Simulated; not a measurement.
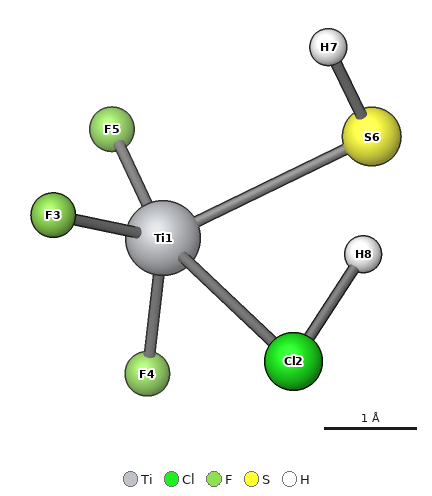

Figure 1. The starting structure (ball-and-stick view, seen at a tilt; atoms are numbered from 1 in the order of the input). Sticks mark near contacts.

## Molecular dynamics of TiH₂SClF₃ (part 1 of 5)

The run: molecular dynamics of TiH₂SClF₃. Method and program: RKS BLYP/def2-SVP.

It belongs to a series of runs on one base structure; here: dynamics from the highest image of the converged band. Figures and captions count atoms from 1; the log counts them from 0 in places.

## Output
```
Engine: dft, aarch64-unknown-linux-gnu
Functional definition: BLYP
  parameter beta = 0.0042
  parameter a = 0.04918
  parameter b = 0.132
  parameter c = 0.2533
  parameter d = 0.349
  exchange = b88_x(beta = beta)
  correlation = lyp_c(a = a, b = b, c = c, d = d)
1340 factors; their error is unknown
mean field evaluation 1: about -54639.6813 eV, gradient 6.7e1 eV
mean field evaluation 2: about -54241.6135 eV, gradient 4.8e2 eV
mean field evaluation 4: about -54642.2229 eV, gradient 5.3e1 eV
mean field evaluation 8: about -54647.1580 eV, gradient 1.0e0 eV
mean field evaluation 16: about -54647.0986 eV, gradient 2.1e-3 eV
mean field -54647.09859150 eV, -2008.2438321037 hartree, gradient 2.8e-5 eV, S^2 0.000000; 0 other end points of the search recorded, 0 dependent functions left out
the calculation of the forces begins
reference -54647.09905290 eV, -2008.2438490598 hartree; 42, 42 occupied and 77, 77 virtual orbitals, 1340 factors
md step     0: t =     0.00 fs  T =   300.0 K  F+E_penalty+E_count = -54647.09859150 eV  E_kin = 0.232668 eV  conserved = -54646.86592350 eV  (32 SCF iters)
these checks for a lower state are left out or cut short: starts, cluster_reference, orbital_swaps, neighbouring_geometries, increment
1340 factors; their error is unknown
mean field -54647.09767941 eV, -2008.2437985851 hartree, gradient 2.4e-5 eV, S^2 0.000000; 0 other end points of the search recorded, 0 dependent functions left out
the calculation of the forces begins
reference -54647.09814079 eV, -2008.2438155404 hartree; 42, 42 occupied and 77, 77 virtual orbitals, 1340 factors
md step     1: t =     0.50 fs  T =   298.8 K  F+E_penalty+E_count = -54647.09767941 eV  E_kin = 0.231764 eV  conserved = -54646.86591529 eV  (32 SCF iters)
[... from here on the SCF iterations and repeated set-up lines of each step are left out, up to the last step ...]
md step     2: t =     1.00 fs  T =   295.3 K  F+E_penalty+E_count = -54647.09494297 eV  E_kin = 0.229051 eV  conserved = -54646.86589154 eV  (33 SCF iters)
md step     3: t =     1.50 fs  T =   290.0 K  F+E_penalty+E_count = -54647.09075970 eV  E_kin = 0.224901 eV  conserved = -54646.86585840 eV  (33 SCF iters)
md step     4: t =     2.00 fs  T =   283.5 K  F+E_penalty+E_count = -54647.08565767 eV  E_kin = 0.219835 eV  conserved = -54646.86582278 eV  (33 SCF iters)
md step     5: t =     2.50 fs  T =   276.5 K  F+E_penalty+E_count = -54647.08020664 eV  E_kin = 0.214416 eV  conserved = -54646.86579106 eV  (33 SCF iters)
md step     6: t =     3.00 fs  T =   269.7 K  F+E_penalty+E_count = -54647.07491575 eV  E_kin = 0.209148 eV  conserved = -54646.86576821 eV  (33 SCF iters)
md step     7: t =     3.50 fs  T =   263.5 K  F+E_penalty+E_count = -54647.07015269 eV  E_kin = 0.204395 eV  conserved = -54646.86575738 eV  (33 SCF iters)
md step     8: t =     4.00 fs  T =   258.3 K  F+E_penalty+E_count = -54647.06609202 eV  E_kin = 0.200332 eV  conserved = -54646.86575973 eV  (33 SCF iters)
md step     9: t =     4.50 fs  T =   253.9 K  F+E_penalty+E_count = -54647.06269643 eV  E_kin = 0.196922 eV  conserved = -54646.86577435 eV  (33 SCF iters)
md step    10: t =     5.00 fs  T =   250.1 K  F+E_penalty+E_count = -54647.05973245 eV  E_kin = 0.193934 eV  conserved = -54646.86579877 eV  (33 SCF iters)
md step    11: t =     5.50 fs  T =   246.3 K  F+E_penalty+E_count = -54647.05681704 eV  E_kin = 0.190990 eV  conserved = -54646.86582722 eV  (33 SCF iters)
md step    12: t =     6.00 fs  T =   241.9 K  F+E_penalty+E_count = -54647.05349863 eV  E_kin = 0.187645 eV  conserved = -54646.86585367 eV  (33 SCF iters)
md step    13: t =     6.50 fs  T =   236.6 K  F+E_penalty+E_count = -54647.04935674 eV  E_kin = 0.183485 eV  conserved = -54646.86587167 eV  (33 SCF iters)
md step    14: t =     7.00 fs  T =   229.8 K  F+E_penalty+E_count = -54647.04410981 eV  E_kin = 0.178235 eV  conserved = -54646.86587494 eV  (32 SCF iters)
md step    15: t =     7.50 fs  T =   221.6 K  F+E_penalty+E_count = -54647.03771051 eV  E_kin = 0.171851 eV  conserved = -54646.86585998 eV  (32 SCF iters)
md step    16: t =     8.00 fs  T =   212.2 K  F+E_penalty+E_count = -54647.03039850 eV  E_kin = 0.164571 eV  conserved = -54646.86582748 eV  (32 SCF iters)
md step    17: t =     8.50 fs  T =   202.3 K  F+E_penalty+E_count = -54647.02268696 eV  E_kin = 0.156904 eV  conserved = -54646.86578314 eV  (33 SCF iters)
md step    18: t =     9.00 fs  T =   192.8 K  F+E_penalty+E_count = -54647.01527061 eV  E_kin = 0.149534 eV  conserved = -54646.86573705 eV  (33 SCF iters)
md step    19: t =     9.50 fs  T =   184.6 K  F+E_penalty+E_count = -54647.00886855 eV  E_kin = 0.143167 eV  conserved = -54646.86570160 eV  (33 SCF iters)
md step    20: t =    10.00 fs  T =   178.4 K  F+E_penalty+E_count = -54647.00403903 eV  E_kin = 0.138354 eV  conserved = -54646.86568523 eV  (34 SCF iters)
md step    21: t =    10.50 fs  T =   174.5 K  F+E_penalty+E_count = -54647.00103411 eV  E_kin = 0.135341 eV  conserved = -54646.86569307 eV  (34 SCF iters)
md step    22: t =    11.00 fs  T =   172.8 K  F+E_penalty+E_count = -54646.99973305 eV  E_kin = 0.134011 eV  conserved = -54646.86572177 eV  (34 SCF iters)
md step    23: t =    11.50 fs  T =   172.7 K  F+E_penalty+E_count = -54646.99969017 eV  E_kin = 0.133928 eV  conserved = -54646.86576217 eV  (34 SCF iters)
md step    24: t =    12.00 fs  T =   173.4 K  F+E_penalty+E_count = -54647.00027328 eV  E_kin = 0.134470 eV  conserved = -54646.86580302 eV  (34 SCF iters)
md step    25: t =    12.50 fs  T =   174.1 K  F+E_penalty+E_count = -54647.00084224 eV  E_kin = 0.135009 eV  conserved = -54646.86583367 eV  (34 SCF iters)
md step    26: t =    13.00 fs  T =   174.2 K  F+E_penalty+E_count = -54647.00091188 eV  E_kin = 0.135064 eV  conserved = -54646.86584783 eV  (34 SCF iters)
md step    27: t =    13.50 fs  T =   173.3 K  F+E_penalty+E_count = -54647.00025258 eV  E_kin = 0.134408 eV  conserved = -54646.86584424 eV  (34 SCF iters)
md step    28: t =    14.00 fs  T =   171.6 K  F+E_penalty+E_count = -54646.99891326 eV  E_kin = 0.133087 eV  conserved = -54646.86582598 eV  (34 SCF iters)
md step    29: t =    14.50 fs  T =   169.4 K  F+E_penalty+E_count = -54646.99717575 eV  E_kin = 0.131377 eV  conserved = -54646.86579889 eV  (33 SCF iters)
md step    30: t =    15.00 fs  T =   167.2 K  F+E_penalty+E_count = -54646.99546468 eV  E_kin = 0.129695 eV  conserved = -54646.86576976 eV  (34 SCF iters)
md step    31: t =    15.50 fs  T =   165.7 K  F+E_penalty+E_count = -54646.99424008 eV  E_kin = 0.128495 eV  conserved = -54646.86574491 eV  (34 SCF iters)
md step    32: t =    16.00 fs  T =   165.3 K  F+E_penalty+E_count = -54646.99389566 eV  E_kin = 0.128167 eV  conserved = -54646.86572907 eV  (34 SCF iters)
md step    33: t =    16.50 fs  T =   166.3 K  F+E_penalty+E_count = -54646.99467938 eV  E_kin = 0.128953 eV  conserved = -54646.86572609 eV  (34 SCF iters)
md step    34: t =    17.00 fs  T =   168.8 K  F+E_penalty+E_count = -54646.99664017 eV  E_kin = 0.130904 eV  conserved = -54646.86573664 eV  (34 SCF iters)
md step    35: t =    17.50 fs  T =   172.6 K  F+E_penalty+E_count = -54646.99961155 eV  E_kin = 0.133852 eV  conserved = -54646.86575955 eV  (34 SCF iters)
md step    36: t =    18.00 fs  T =   177.2 K  F+E_penalty+E_count = -54647.00322815 eV  E_kin = 0.137436 eV  conserved = -54646.86579182 eV  (34 SCF iters)
md step    37: t =    18.50 fs  T =   182.0 K  F+E_penalty+E_count = -54647.00697570 eV  E_kin = 0.141147 eV  conserved = -54646.86582862 eV  (35 SCF iters)
md step    38: t =    19.00 fs  T =   186.2 K  F+E_penalty+E_count = -54647.01027128 eV  E_kin = 0.144408 eV  conserved = -54646.86586342 eV  (33 SCF iters)
md step    39: t =    19.50 fs  T =   189.1 K  F+E_penalty+E_count = -54647.01256638 eV  E_kin = 0.146678 eV  conserved = -54646.86588874 eV  (33 SCF iters)
md step    40: t =    20.00 fs  T =   190.3 K  F+E_penalty+E_count = -54647.01345984 eV  E_kin = 0.147561 eV  conserved = -54646.86589911 eV  (33 SCF iters)
md step    41: t =    20.50 fs  T =   189.4 K  F+E_penalty+E_count = -54647.01279328 eV  E_kin = 0.146903 eV  conserved = -54646.86589059 eV  (33 SCF iters)
md step    42: t =    21.00 fs  T =   186.8 K  F+E_penalty+E_count = -54647.01070832 eV  E_kin = 0.144845 eV  conserved = -54646.86586354 eV  (33 SCF iters)
md step    43: t =    21.50 fs  T =   182.9 K  F+E_penalty+E_count = -54647.00763590 eV  E_kin = 0.141812 eV  conserved = -54646.86582348 eV  (34 SCF iters)
md step    44: t =    22.00 fs  T =   178.5 K  F+E_penalty+E_count = -54647.00420634 eV  E_kin = 0.138426 eV  conserved = -54646.86578062 eV  (34 SCF iters)
md step    45: t =    22.50 fs  T =   174.5 K  F+E_penalty+E_count = -54647.00109133 eV  E_kin = 0.135345 eV  conserved = -54646.86574647 eV  (33 SCF iters)
md step    46: t =    23.00 fs  T =   171.6 K  F+E_penalty+E_count = -54646.99882156 eV  E_kin = 0.133090 eV  conserved = -54646.86573116 eV  (32 SCF iters)
md step    47: t =    23.50 fs  T =   170.1 K  F+E_penalty+E_count = -54646.99763444 eV  E_kin = 0.131896 eV  conserved = -54646.86573854 eV  (33 SCF iters)
md step    48: t =    24.00 fs  T =   169.7 K  F+E_penalty+E_count = -54646.99741123 eV  E_kin = 0.131645 eV  conserved = -54646.86576641 eV  (33 SCF iters)
md step    49: t =    24.50 fs  T =   170.1 K  F+E_penalty+E_count = -54646.99771992 eV  E_kin = 0.131915 eV  conserved = -54646.86580450 eV  (32 SCF iters)
md step    50: t =    25.00 fs  T =   170.3 K  F+E_penalty+E_count = -54646.99795825 eV  E_kin = 0.132116 eV  conserved = -54646.86584194 eV  (33 SCF iters)
md step    51: t =    25.50 fs  T =   169.8 K  F+E_penalty+E_count = -54646.99753191 eV  E_kin = 0.131664 eV  conserved = -54646.86586818 eV  (33 SCF iters)
md step    52: t =    26.00 fs  T =   167.8 K  F+E_penalty+E_count = -54646.99601917 eV  E_kin = 0.130142 eV  conserved = -54646.86587670 eV  (33 SCF iters)
md step    53: t =    26.50 fs  T =   164.3 K  F+E_penalty+E_count = -54646.99327271 eV  E_kin = 0.127406 eV  conserved = -54646.86586642 eV  (33 SCF iters)
md step    54: t =    27.00 fs  T =   159.4 K  F+E_penalty+E_count = -54646.98944119 eV  E_kin = 0.123601 eV  conserved = -54646.86584068 eV  (33 SCF iters)
md step    55: t =    27.50 fs  T =   153.6 K  F+E_penalty+E_count = -54646.98492073 eV  E_kin = 0.119115 eV  conserved = -54646.86580561 eV  (33 SCF iters)
md step    56: t =    28.00 fs  T =   147.6 K  F+E_penalty+E_count = -54646.98026032 eV  E_kin = 0.114492 eV  conserved = -54646.86576849 eV  (33 SCF iters)
md step    57: t =    28.50 fs  T =   142.2 K  F+E_penalty+E_count = -54646.97604867 eV  E_kin = 0.110312 eV  conserved = -54646.86573631 eV  (33 SCF iters)
md step    58: t =    29.00 fs  T =   138.1 K  F+E_penalty+E_count = -54646.97280489 eV  E_kin = 0.107091 eV  conserved = -54646.86571409 eV  (33 SCF iters)
md step    59: t =    29.50 fs  T =   135.6 K  F+E_penalty+E_count = -54646.97089166 eV  E_kin = 0.105186 eV  conserved = -54646.86570563 eV  (32 SCF iters)
md step    60: t =    30.00 fs  T =   135.1 K  F+E_penalty+E_count = -54646.97045592 eV  E_kin = 0.104743 eV  conserved = -54646.86571287 eV  (33 SCF iters)
md step    61: t =    30.50 fs  T =   136.2 K  F+E_penalty+E_count = -54646.97140244 eV  E_kin = 0.105668 eV  conserved = -54646.86573492 eV  (32 SCF iters)
md step    62: t =    31.00 fs  T =   138.8 K  F+E_penalty+E_count = -54646.97340468 eV  E_kin = 0.107635 eV  conserved = -54646.86576975 eV  (33 SCF iters)
md step    63: t =    31.50 fs  T =   142.0 K  F+E_penalty+E_count = -54646.97594730 eV  E_kin = 0.110135 eV  conserved = -54646.86581244 eV  (33 SCF iters)
md step    64: t =    32.00 fs  T =   145.1 K  F+E_penalty+E_count = -54646.97840469 eV  E_kin = 0.112548 eV  conserved = -54646.86585690 eV  (32 SCF iters)
md step    65: t =    32.50 fs  T =   147.3 K  F+E_penalty+E_count = -54646.98014299 eV  E_kin = 0.114248 eV  conserved = -54646.86589523 eV  (32 SCF iters)
md step    66: t =    33.00 fs  T =   147.9 K  F+E_penalty+E_count = -54646.98063935 eV  E_kin = 0.114719 eV  conserved = -54646.86592056 eV  (33 SCF iters)
md step    67: t =    33.50 fs  T =   146.6 K  F+E_penalty+E_count = -54646.97959268 eV  E_kin = 0.113665 eV  conserved = -54646.86592781 eV  (33 SCF iters)
md step    68: t =    34.00 fs  T =   143.2 K  F+E_penalty+E_count = -54646.97700227 eV  E_kin = 0.111088 eV  conserved = -54646.86591445 eV  (34 SCF iters)
md step    69: t =    34.50 fs  T =   138.4 K  F+E_penalty+E_count = -54646.97319295 eV  E_kin = 0.107309 eV  conserved = -54646.86588367 eV  (34 SCF iters)
md step    70: t =    35.00 fs  T =   132.7 K  F+E_penalty+E_count = -54646.96876594 eV  E_kin = 0.102924 eV  conserved = -54646.86584211 eV  (34 SCF iters)
md step    71: t =    35.50 fs  T =   127.3 K  F+E_penalty+E_count = -54646.96448826 eV  E_kin = 0.098690 eV  conserved = -54646.86579812 eV  (34 SCF iters)
md step    72: t =    36.00 fs  T =   123.0 K  F+E_penalty+E_count = -54646.96115044 eV  E_kin = 0.095390 eV  conserved = -54646.86576000 eV  (34 SCF iters)
md step    73: t =    36.50 fs  T =   120.8 K  F+E_penalty+E_count = -54646.95943212 eV  E_kin = 0.093699 eV  conserved = -54646.86573335 eV  (34 SCF iters)
md step    74: t =    37.00 fs  T =   121.3 K  F+E_penalty+E_count = -54646.95981225 eV  E_kin = 0.094092 eV  conserved = -54646.86572007 eV  (33 SCF iters)
md step    75: t =    37.50 fs  T =   124.8 K  F+E_penalty+E_count = -54646.96253396 eV  E_kin = 0.096814 eV  conserved = -54646.86571972 eV  (34 SCF iters)
md step    76: t =    38.00 fs  T =   131.4 K  F+E_penalty+E_count = -54646.96760797 eV  E_kin = 0.101876 eV  conserved = -54646.86573215 eV  (34 SCF iters)
md step    77: t =    38.50 fs  T =   140.6 K  F+E_penalty+E_count = -54646.97482605 eV  E_kin = 0.109069 eV  conserved = -54646.86575692 eV  (33 SCF iters)
md step    78: t =    39.00 fs  T =   152.1 K  F+E_penalty+E_count = -54646.98377608 eV  E_kin = 0.117983 eV  conserved = -54646.86579338 eV  (33 SCF iters)
md step    79: t =    39.50 fs  T =   165.1 K  F+E_penalty+E_count = -54646.99386339 eV  E_kin = 0.128024 eV  conserved = -54646.86583897 eV  (29 SCF iters)
md step    80: t =    40.00 fs  T =   178.5 K  F+E_penalty+E_count = -54647.00435817 eV  E_kin = 0.138470 eV  conserved = -54646.86588860 eV  (33 SCF iters)
md step    81: t =    40.50 fs  T =   191.5 K  F+E_penalty+E_count = -54647.01447698 eV  E_kin = 0.148542 eV  conserved = -54646.86593545 eV  (33 SCF iters)
md step    82: t =    41.00 fs  T =   203.1 K  F+E_penalty+E_count = -54647.02348650 eV  E_kin = 0.157514 eV  conserved = -54646.86597299 eV  (33 SCF iters)
md step    83: t =    41.50 fs  T =   212.5 K  F+E_penalty+E_count = -54647.03080035 eV  E_kin = 0.164803 eV  conserved = -54646.86599689 eV  (33 SCF iters)
md step    84: t =    42.00 fs  T =   219.2 K  F+E_penalty+E_count = -54647.03604162 eV  E_kin = 0.170035 eV  conserved = -54646.86600623 eV  (34 SCF iters)
md step    85: t =    42.50 fs  T =   223.1 K  F+E_penalty+E_count = -54647.03905619 eV  E_kin = 0.173053 eV  conserved = -54646.86600306 eV  (33 SCF iters)
md step    86: t =    43.00 fs  T =   224.2 K  F+E_penalty+E_count = -54647.03988272 eV  E_kin = 0.173892 eV  conserved = -54646.86599107 eV  (33 SCF iters)
md step    87: t =    43.50 fs  T =   222.7 K  F+E_penalty+E_count = -54647.03869862 eV  E_kin = 0.172725 eV  conserved = -54646.86597400 eV  (33 SCF iters)
md step    88: t =    44.00 fs  T =   219.0 K  F+E_penalty+E_count = -54647.03576608 eV  E_kin = 0.169812 eV  conserved = -54646.86595411 eV  (34 SCF iters)
md step    89: t =    44.50 fs  T =   213.4 K  F+E_penalty+E_count = -54647.03139953 eV  E_kin = 0.165468 eV  conserved = -54646.86593162 eV  (33 SCF iters)
md step    90: t =    45.00 fs  T =   206.4 K  F+E_penalty+E_count = -54647.02596497 eV  E_kin = 0.160060 eV  conserved = -54646.86590480 eV  (33 SCF iters)
md step    91: t =    45.50 fs  T =   198.6 K  F+E_penalty+E_count = -54647.01990944 eV  E_kin = 0.154039 eV  conserved = -54646.86587011 eV  (33 SCF iters)
md step    92: t =    46.00 fs  T =   190.8 K  F+E_penalty+E_count = -54647.01380896 eV  E_kin = 0.147984 eV  conserved = -54646.86582509 eV  (34 SCF iters)
md step    93: t =    46.50 fs  T =   183.9 K  F+E_penalty+E_count = -54647.00840459 eV  E_kin = 0.142635 eV  conserved = -54646.86576962 eV  (33 SCF iters)
md step    94: t =    47.00 fs  T =   179.1 K  F+E_penalty+E_count = -54647.00459759 eV  E_kin = 0.138889 eV  conserved = -54646.86570825 eV  (33 SCF iters)
md step    95: t =    47.50 fs  T =   177.6 K  F+E_penalty+E_count = -54647.00337334 eV  E_kin = 0.137723 eV  conserved = -54646.86565083 eV  (34 SCF iters)
md step    96: t =    48.00 fs  T =   180.6 K  F+E_penalty+E_count = -54647.00564410 eV  E_kin = 0.140032 eV  conserved = -54646.86561176 eV  (34 SCF iters)
md step    97: t =    48.50 fs  T =   188.8 K  F+E_penalty+E_count = -54647.01202712 eV  E_kin = 0.146422 eV  conserved = -54646.86560541 eV  (33 SCF iters)
md step    98: t =    49.00 fs  T =   202.4 K  F+E_penalty+E_count = -54647.02261496 eV  E_kin = 0.156970 eV  conserved = -54646.86564454 eV  (34 SCF iters)
md step    99: t =    49.50 fs  T =   220.6 K  F+E_penalty+E_count = -54647.03679802 eV  E_kin = 0.171065 eV  conserved = -54646.86573327 eV  (33 SCF iters)
md step   100: t =    50.00 fs  T =   241.6 K  F+E_penalty+E_count = -54647.05321364 eV  E_kin = 0.187349 eV  conserved = -54646.86586501 eV  (34 SCF iters)
md step   101: t =    50.50 fs  T =   262.8 K  F+E_penalty+E_count = -54647.06985728 eV  E_kin = 0.203835 eV  conserved = -54646.86602273 eV  (34 SCF iters)
md step   102: t =    51.00 fs  T =   281.3 K  F+E_penalty+E_count = -54647.08435848 eV  E_kin = 0.218178 eV  conserved = -54646.86618087 eV  (34 SCF iters)
md step   103: t =    51.50 fs  T =   294.1 K  F+E_penalty+E_count = -54647.09439496 eV  E_kin = 0.228088 eV  conserved = -54646.86630682 eV  (34 SCF iters)
md step   104: t =    52.00 fs  T =   298.9 K  F+E_penalty+E_count = -54647.09820263 eV  E_kin = 0.231837 eV  conserved = -54646.86636580 eV  (33 SCF iters)
md step   105: t =    52.50 fs  T =   295.0 K  F+E_penalty+E_count = -54647.09510699 eV  E_kin = 0.228779 eV  conserved = -54646.86632807 eV  (33 SCF iters)
md step   106: t =    53.00 fs  T =   283.4 K  F+E_penalty+E_count = -54647.08595610 eV  E_kin = 0.219775 eV  conserved = -54646.86618109 eV  (33 SCF iters)
md step   107: t =    53.50 fs  T =   267.3 K  F+E_penalty+E_count = -54647.07327133 eV  E_kin = 0.207328 eV  conserved = -54646.86594363 eV  (33 SCF iters)
md step   108: t =    54.00 fs  T =   251.7 K  F+E_penalty+E_count = -54647.06091560 eV  E_kin = 0.195244 eV  conserved = -54646.86567192 eV  (33 SCF iters)
md step   109: t =    54.50 fs  T =   242.1 K  F+E_penalty+E_count = -54647.05319841 eV  E_kin = 0.187749 eV  conserved = -54646.86544961 eV  (33 SCF iters)
md step   110: t =    55.00 fs  T =   242.7 K  F+E_penalty+E_count = -54647.05359927 eV  E_kin = 0.188244 eV  conserved = -54646.86535488 eV  (34 SCF iters)
md step   111: t =    55.50 fs  T =   255.5 K  F+E_penalty+E_count = -54647.06359171 eV  E_kin = 0.198169 eV  conserved = -54646.86542317 eV  (34 SCF iters)
md step   112: t =    56.00 fs  T =   279.1 K  F+E_penalty+E_count = -54647.08211549 eV  E_kin = 0.216487 eV  conserved = -54646.86562841 eV  (33 SCF iters)
md step   113: t =    56.50 fs  T =   309.5 K  F+E_penalty+E_count = -54647.10596476 eV  E_kin = 0.240067 eV  conserved = -54646.86589770 eV  (33 SCF iters)
md step   114: t =    57.00 fs  T =   341.3 K  F+E_penalty+E_count = -54647.13088410 eV  E_kin = 0.264737 eV  conserved = -54646.86614751 eV  (34 SCF iters)
md step   115: t =    57.50 fs  T =   369.4 K  F+E_penalty+E_count = -54647.15284468 eV  E_kin = 0.286527 eV  conserved = -54646.86631764 eV  (34 SCF iters)
md step   116: t =    58.00 fs  T =   390.2 K  F+E_penalty+E_count = -54647.16900016 eV  E_kin = 0.302616 eV  conserved = -54646.86638384 eV  (34 SCF iters)
md step   117: t =    58.50 fs  T =   402.0 K  F+E_penalty+E_count = -54647.17810562 eV  E_kin = 0.311753 eV  conserved = -54646.86635252 eV  (34 SCF iters)
md step   118: t =    59.00 fs  T =   405.1 K  F+E_penalty+E_count = -54647.18046100 eV  E_kin = 0.314214 eV  conserved = -54646.86624742 eV  (34 SCF iters)
```

Cost: the BLYP/def2-SVP dynamics run behind this (8 atoms in its input) took 5.6 min (wall time) on 4 threads of Arm Neoverse V1, with a peak memory of 0.19 GiB. Command: `dft run input.yaml --threads 4 --pin off --max-ram 5120MiB --backend cpu --events-out ev --progress --plain --runs-dir out`. The host was shared, so the time is rough. The program was a development build.
